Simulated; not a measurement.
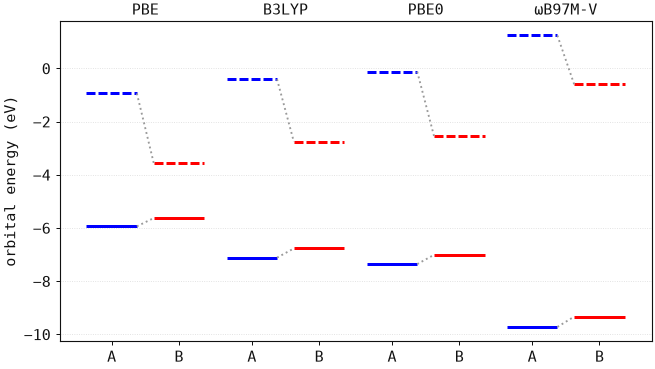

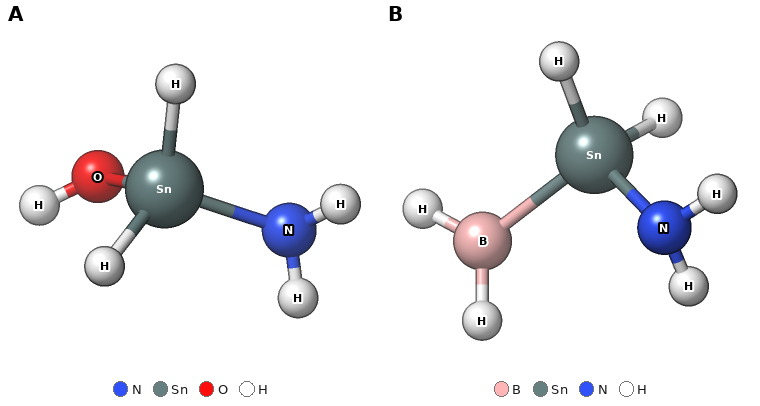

One change: A, SnNH₅O (SMILES [NH2][SnH2][OH]), becomes B, BSnNH₆ (SMILES [BH2][SnH2][NH2]). OH on Sn is replaced by BH₂. HOMO (solid) and LUMO (dashed) computed in def2-TZVPP at PBE0-D4/def2-TZVP geometries, both minima by their frequencies, gas phase. Empty levels above zero depend strongly on the basis.

What does the change do to HOMO and LUMO?

Answer. PBE: the HOMO rises by 0.31 eV, the LUMO falls by 2.61 eV, and the separation goes from 5.00 to 2.07 eV. B3LYP: the HOMO rises by 0.35 eV, the LUMO falls by 2.35 eV, and the separation goes from 6.71 to 4.01 eV. PBE0: the HOMO rises by 0.35 eV, the LUMO falls by 2.43 eV, and the separation goes from 7.24 to 4.46 eV. ωB97M-V: the HOMO rises by 0.39 eV, the LUMO falls by 1.84 eV, and the separation goes from 10.96 to 8.73 eV.

Do the functionals agree on the effect?

Answer. They agree on the direction for both levels; the HOMO shift lies between 0.31 and 0.39 eV and the LUMO shift between −2.61 and −1.84 eV, while the separations themselves differ by up to 6.7 eV between functionals.

Note: core potentials past krypton; spin-orbit coupling is left out, and with Sn it can shift these values.
